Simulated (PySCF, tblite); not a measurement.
# C2HF3O2: changes of charge

Aim: compute the changes of charge of C2HF3O2 (`O=C(O)C(F)(F)F`).

Programs: tblite 0.8.0 and PySCF 2.14.0, with routines of our own; each step states its level. All values are computed. Atoms count from 0.

## 1. The system as given

8 atoms, charge 0, multiplicity 1; geometry from: start built from the parent or by distance geometry.

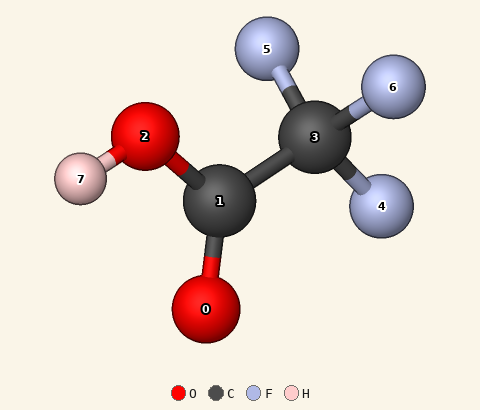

The starting geometry (oxygen red, carbon dark grey, fluorine light blue, hydrogen pink).

## 2. Optimising the geometry with GFN2-xTB

What the job is given:

```
{"job": {"kind": "relax", "xc": "GFN2-xTB", "basis": "xTB"}, "charge": 0, "multiplicity": 1}
O      0.771700     1.296800    -0.871900
C      0.477100     0.275000    -0.212400
O      1.492900    -0.580100     0.319300
C     -0.938100    -0.057700     0.058600
F     -1.816600     0.825400    -0.459200
F     -1.234200    -1.309100    -0.469500
F     -1.199000    -0.072000     1.430900
H      2.464400    -0.359400     0.155000
```

The run is started by

```bash
$ OMP_NUM_THREADS=1 python redox_run.py task.json out
```

One launch serves the whole session: the jobs run in the order shown.

Standard output:

```text
step      E/eV     max force
  0    -737.11125    6.071
  1    -737.48745    5.976
  2    -737.67825    2.216
  3    -737.73636    0.663
  4    -737.77696    0.637
  5    -737.80701    0.632
  6    -737.82011    0.330
  7    -737.82614    0.216
  8    -737.82945    0.206
  9    -737.83092    0.120
 10    -737.83190    0.124
 11    -737.83279    0.119
 12    -737.83357    0.139
 13    -737.83415    0.103
 14    -737.83459    0.063
 15    -737.83498    0.089
 16    -737.83532    0.078
 17    -737.83558    0.046
 18    -737.83577    0.043
 19    -737.83590    0.047
 20    -737.83598    0.042
 21    -737.83602    0.021
 22    -737.83604    0.011
 23    -737.83605    0.012
 24    -737.83606    0.012
 25    -737.83606    0.006
```

Relaxation path:

| step | energy from step 0 (eV) | largest force (eV/Å) |
| --- | --- | --- |
| 0 | 0.0000 | 6.0713 |
| 1 | -0.3762 | 5.9757 |
| 2 | -0.5670 | 2.2156 |
| 3 | -0.6251 | 0.6632 |
| 4 | -0.6657 | 0.6373 |
| 5 | -0.6958 | 0.6317 |
| 6 | -0.7089 | 0.3303 |
| 7 | -0.7149 | 0.2160 |
| 8 | -0.7182 | 0.2063 |
| 9 | -0.7197 | 0.1204 |
| 10 | -0.7206 | 0.1238 |
| 11 | -0.7215 | 0.1190 |
| 12 | -0.7223 | 0.1393 |
| 13 | -0.7229 | 0.1034 |
| 14 | -0.7233 | 0.0627 |
| 15 | -0.7237 | 0.0891 |
| 16 | -0.7241 | 0.0778 |
| 17 | -0.7243 | 0.0465 |
| 18 | -0.7245 | 0.0434 |
| 19 | -0.7246 | 0.0471 |
| 20 | -0.7247 | 0.0418 |
| 21 | -0.7248 | 0.0212 |
| 22 | -0.7248 | 0.0110 |
| 23 | -0.7248 | 0.0122 |
| 24 | -0.7248 | 0.0118 |
| 25 | -0.7248 | 0.0058 |

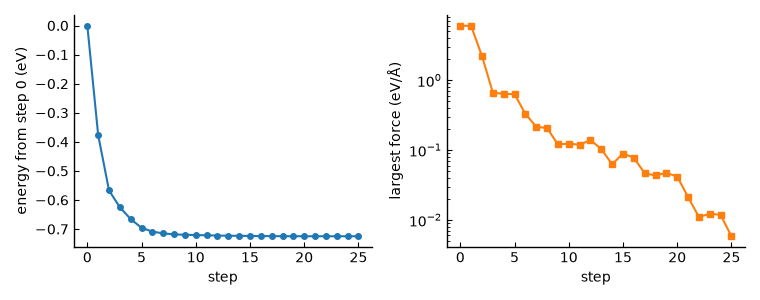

Energy and largest force along the relaxation.

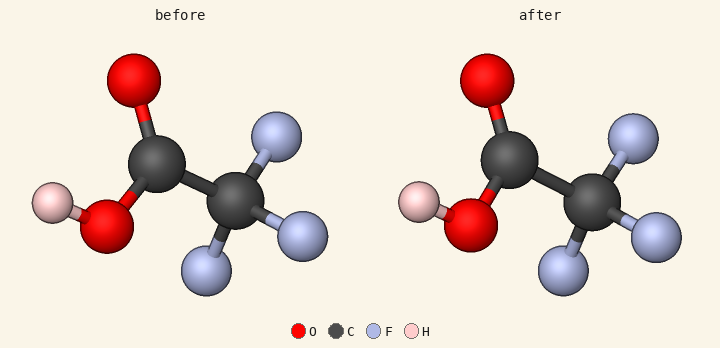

Before and after, at one scale.

Close pairs (by a distance rule), those that changed most:

```
 bond  before (Å)  after (Å)  change (Å)
C1–O2       1.430      1.317      -0.114
C1–C3       1.479      1.560      +0.081
O0–C1       1.251      1.190      -0.061
C3–F6       1.397      1.337      -0.060
C3–F5       1.390      1.337      -0.053
O2–H7       1.010      0.973      -0.036
C3–F4       1.349      1.329      -0.020
```

The final coordinates are the input of the step that follows.

## 3. Infrared spectrum with GFN2-xTB

What the job is given:

```
{"job": {"kind": "ir", "xc": "GFN2-xTB", "basis": "xTB"}, "charge": 0, "multiplicity": 1}
O      0.852346     1.286476    -0.867582
C      0.551482     0.325105    -0.233277
O      1.367062    -0.553357     0.311448
C     -0.923582    -0.077535     0.075321
F     -1.784533     0.786350    -0.453206
F     -1.202986    -1.288144    -0.418083
F     -1.143366    -0.119735     1.393211
H      2.301693    -0.340336     0.143038
```

Standard output:

```text
mode    cm-1     km/mol
  1      28.6      2.92
  2     183.8      2.56
  3     206.8      0.24
  4     360.7      4.04
  5     394.2      4.86
  6     447.8      5.16
  7     535.0     15.89
  8     613.4     97.02
  9     627.0    130.43
 10     725.7    103.66
 11     740.4     17.81
 12    1081.3    325.04
 13    1100.4    217.34
 14    1127.8    421.55
 15    1144.5     23.11
 16    1257.5     59.96
 17    1847.8    498.01
 18    3397.8     63.75
ZPE 94.628  H(298)-E 114.403  G(298)-E 13.445 kJ/mol  S 338.61 J/(mol K)
```

The strongest bands and the atoms that carry them (share of the mass-weighted mode):

```csv
cm⁻¹,km/mol,atoms
613,97.0,"O0 19 %, C1 14 %, F5 13 %, F6 13 %"
627,130.4,H7 74 %
726,103.7,"C1 67 %, H7 10 %"
1081,325.0,"C3 73 %, F5 13 %, F6 13 %"
1100,217.3,"C3 67 %, F6 11 %, F5 11 %"
1128,421.6,"C3 43 %, O2 22 %, F4 16 %"
1848,498.0,"C1 63 %, O0 36 %"
3398,63.8,H7 94 %
```

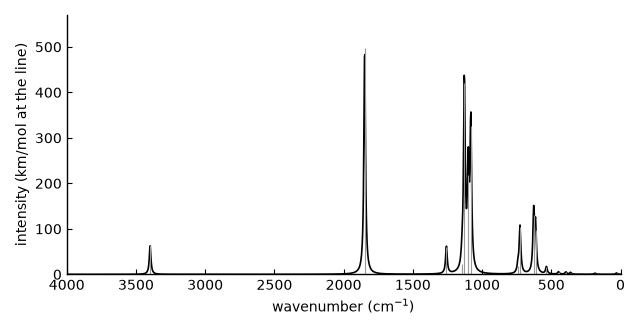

The infrared spectrum from these modes, unscaled. Lines are broadened to a width of 14 cm⁻¹ (Lorentzian).

## 4. Geometry optimisation at PBE0-D3(BJ)/def2-SVP

The job, as its differences from that of step 3:

```diff
@@ -1,2 +1,2 @@
-{"job": {"kind": "ir", "xc": "GFN2-xTB", "basis": "xTB"}, "charge": 0, "multiplicity": 1}
+{"job": {"xc": "PBE0", "basis": "def2-SVP", "d3": "d3bj", "grid": 1, "kind": "geom"}, "charge": 0, "multiplicity": 1}
 O      0.852346     1.286476    -0.867582
```

Standard output:

```text
step   0  E = -525.88507830  max force = 0.010541
step   1  E = -525.88526601  max force = 0.012132
step   2  E = -525.88617323  max force = 0.005881
step   3  E = -525.88631935  max force = 0.002068
step   4  E = -525.88631712  max force = 0.003128
step   5  E = -525.88635345  max force = 0.000547
step   6  E = -525.88636589  max force = 0.000491
step   7  E = -525.88638324  max force = 0.000817
step   8  E = -525.88640785  max force = 0.000663
step   9  E = -525.88643700  max force = 0.000525
step  10  E = -525.88645739  max force = 0.000296
step  11  E = -525.88645346  max force = 0.000174
step  12  E = -525.88645719  max force = 0.000110
optimisation converged
```

It took 44 s on 1 thread of Arm Neoverse V2, shared host; peak memory 0.43 GiB.

Along the way:

```csv
step,energy from step 0 (eV),largest force component (eV/Å)
0,0.0000,0.5420
1,-0.0051,0.6239
2,-0.0298,0.3024
3,-0.0338,0.1063
4,-0.0337,0.1608
5,-0.0347,0.0281
6,-0.0350,0.0252
7,-0.0355,0.0420
8,-0.0362,0.0341
9,-0.0370,0.0270
10,-0.0375,0.0152
11,-0.0374,0.0089
12,-0.0375,0.0057
```

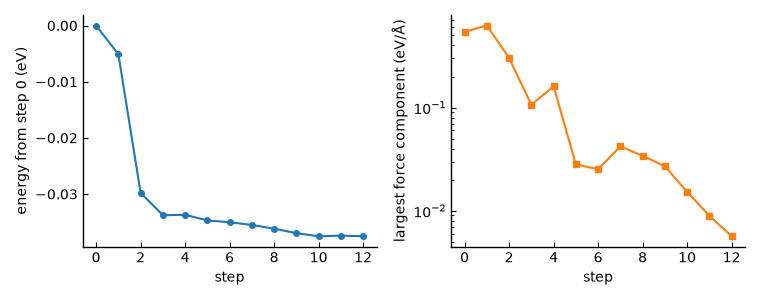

Energy and largest force along the relaxation.

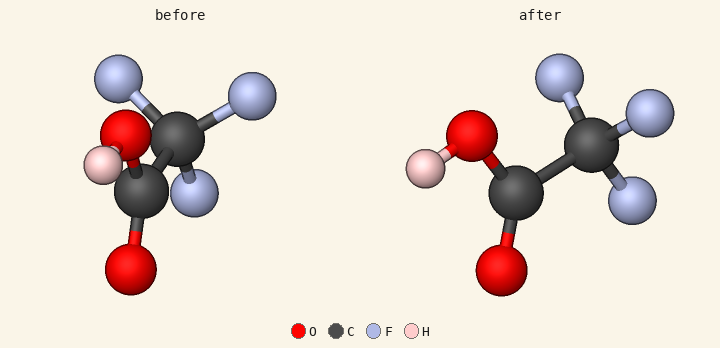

Before and after, at one scale.

Close pairs (by a distance rule), those that changed most:

| bond | before (Å) | after (Å) | change (Å) |
| --- | --- | --- | --- |
| C1–C3 | 1.560 | 1.539 | -0.020 |
| C3–F4 | 1.329 | 1.319 | -0.010 |
| C1–O2 | 1.317 | 1.326 | +0.009 |
| C3–F5 | 1.337 | 1.329 | -0.008 |
| C3–F6 | 1.337 | 1.330 | -0.006 |
| O0–C1 | 1.190 | 1.194 | +0.003 |
| O2–H7 | 0.973 | 0.970 | -0.003 |

The next job starts from the end point, and lists it.

```csv
at the end point,value
"rotational constants (GHz, main isotopes)","3.895, 2.520, 2.089"
dipole moment (D),2.20
```

## 5. Harmonic vibrations (C2HF3O2): PBE0-D3(BJ)/def2-SVP

What the job is given:

```
{"job": {"xc": "PBE0", "basis": "def2-SVP", "d3": "d3bj", "grid": 2, "kind": "hessian"}, "charge": 0, "multiplicity": 1}
O      0.643403     1.123518    -1.175671
C      0.431193     0.196536    -0.454425
O      1.173863    -0.895630    -0.340719
C     -0.772722     0.119834     0.501843
F     -1.553067     1.170176     0.335891
F     -1.478102    -0.982957     0.271796
F     -0.348800     0.092898     1.762462
H      1.922672    -0.806125    -0.951399
```

Standard output:

```text
coarse grid: 8224 points
cycle   1  E = -525.5183403272  dE =  1.443e+00  |g| = 1.257e+00  |ddm| = 3.166e+00
cycle   2  E = -524.8898692506  dE =  6.285e-01  |g| = 2.268e+00  |ddm| = 2.512e+00
cycle   3  E = -525.7841683305  dE = -8.943e-01  |g| = 3.431e-01  |ddm| = 1.794e+00
cycle   4  E = -525.8039165597  dE = -1.975e-02  |g| = 1.265e-01  |ddm| = 3.291e-01
cycle   5  E = -525.8068223413  dE = -2.906e-03  |g| = 1.710e-02  |ddm| = 9.498e-02
cycle   6  E = -525.8068813154  dE = -5.897e-05  |g| = 5.057e-03  |ddm| = 1.776e-02
cycle   7  E = -525.8068859517  dE = -4.636e-06  |g| = 1.590e-03  |ddm| = 4.353e-03
final grid: 85016 points
cycle   8  E = -525.8863586672  dE = -1.373e-05  |g| = 1.081e-02  |ddm| = 1.997e-02
cycle   9  E = -525.8863147683  dE =  4.390e-05  |g| = 1.886e-02  |ddm| = 1.985e-02
cycle  10  E = -525.8863787502  dE = -6.398e-05  |g| = 2.255e-03  |ddm| = 1.356e-02
cycle  11  E = -525.8863797040  dE = -9.538e-07  |g| = 1.755e-04  |ddm| = 1.616e-03
cycle  12  E = -525.8863797093  dE = -5.301e-09  |g| = 5.894e-05  |ddm| = 1.843e-04
cycle  13  E = -525.8863797101  dE = -7.647e-10  |g| = 1.209e-05  |ddm| = 6.010e-05
cycle  14  E = -525.8863797101  dE = -1.978e-11  |g| = 4.270e-06  |ddm| = 1.116e-05
converged SCF energy = -525.8863797101

mode    cm-1
  1      32.1
  2     238.8
  3     242.4
  4     399.6
  5     436.1
  6     518.8
  7     604.8
  8     622.5
  9     685.1
 10     809.0
 11     827.2
 12    1194.3
 13    1250.4
 14    1259.5
 15    1322.2
 16    1479.6
 17    1949.4
 18    3803.7
ZPE 105.723  H(298)-E 124.303  G(298)-E 25.719 kJ/mol  S 330.65 J/(mol K)
```

Run time: 2 min. Hardware: 1 thread of Arm Neoverse V2, shared host; peak memory 1.5 GiB.

Zero-point energy 105.72 kJ/mol (xTB gave 94.63).

## 6. Single point (C2HF3O2): wB97X-D3(BJ)/ma-def2-TZVP

Geometry: PBE0-D3(BJ)/def2-SVP.

The job, as its differences from that of step 5:

```diff
@@ -1,2 +1,2 @@
-{"job": {"xc": "PBE0", "basis": "def2-SVP", "d3": "d3bj", "grid": 2, "kind": "hessian"}, "charge": 0, "multiplicity": 1}
+{"job": {"kind": "sp", "xc": "wB97X", "basis": "ma-def2-TZVP", "d3": "d3bj", "grid": 2}, "charge": 0, "multiplicity": 1}
 O      0.643403     1.123518    -1.175671
```

Standard output:

```text
coarse grid: 8224 points
cycle   1  E = -526.7558326276  dE =  1.630e+00  |g| = 1.366e+00  |ddm| = 2.223e+00
cycle   2  E = -526.5933578998  dE =  1.625e-01  |g| = 1.798e+00  |ddm| = 1.562e+00
cycle   3  E = -527.0885324451  dE = -4.952e-01  |g| = 1.628e-01  |ddm| = 8.336e-01
cycle   4  E = -527.0918891460  dE = -3.357e-03  |g| = 9.101e-02  |ddm| = 1.247e-01
cycle   5  E = -527.0932567998  dE = -1.368e-03  |g| = 1.220e-02  |ddm| = 5.108e-02
cycle   6  E = -527.0932962719  dE = -3.947e-05  |g| = 3.414e-03  |ddm| = 1.258e-02
cycle   7  E = -527.0933009019  dE = -4.630e-06  |g| = 1.221e-03  |ddm| = 5.461e-03
final grid: 85016 points
cycle   8  E = -527.1031930633  dE = -7.640e-05  |g| = 8.203e-03  |ddm| = 4.091e-02
cycle   9  E = -527.1031926638  dE =  3.994e-07  |g| = 8.142e-03  |ddm| = 6.698e-03
cycle  10  E = -527.1032014512  dE = -8.787e-06  |g| = 7.151e-04  |ddm| = 3.544e-03
cycle  11  E = -527.1032015140  dE = -6.284e-08  |g| = 4.697e-04  |ddm| = 5.414e-04
cycle  12  E = -527.1032015496  dE = -3.559e-08  |g| = 6.308e-05  |ddm| = 3.025e-04
cycle  13  E = -527.1032015510  dE = -1.423e-09  |g| = 2.606e-05  |ddm| = 8.370e-05
converged SCF energy = -527.1032015510
```

It took 16 s on 1 thread of Arm Neoverse V2, shared host; peak memory 1 GiB.

The fields below are evaluated on a grid from the run's orbitals.

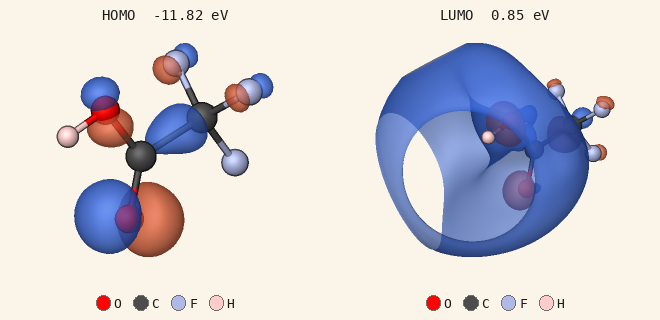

Frontier orbitals at wB97X/ma-def2-TZVP; each surface holds 70 % of the orbital's density, blue and red mark the sign. The LUMO is diffuse and is cut off by the edge of the grid.

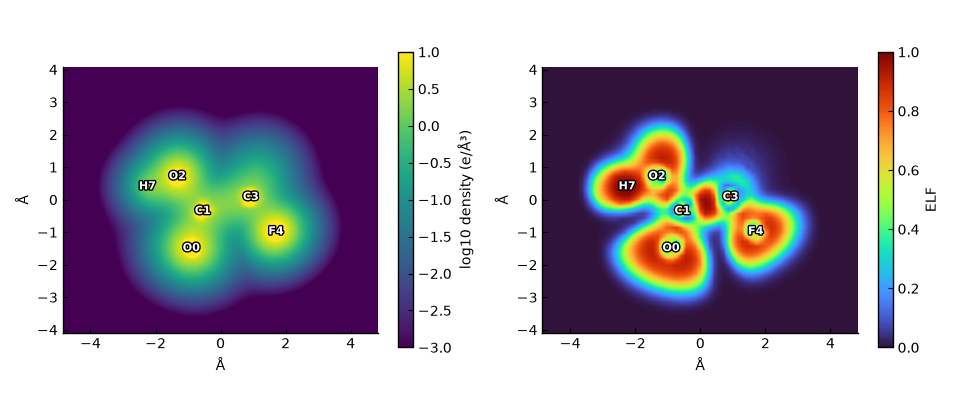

Density (left) and ELF (right) in a plane through or near 6 of the atoms.

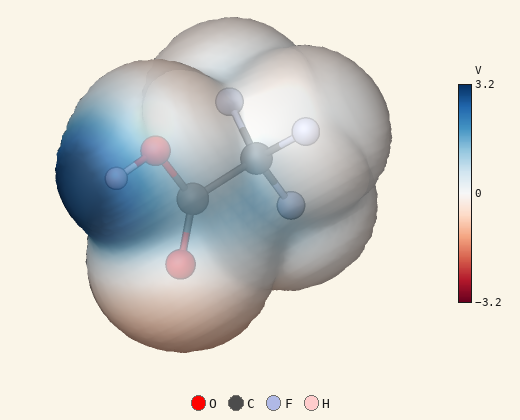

Electrostatic potential on the surface of density 0.002 e/bohr³; red is low, blue high. It runs from -1.11 V near O0 to 3.20 V near H7.

(Part 1 of 4 ends here.)
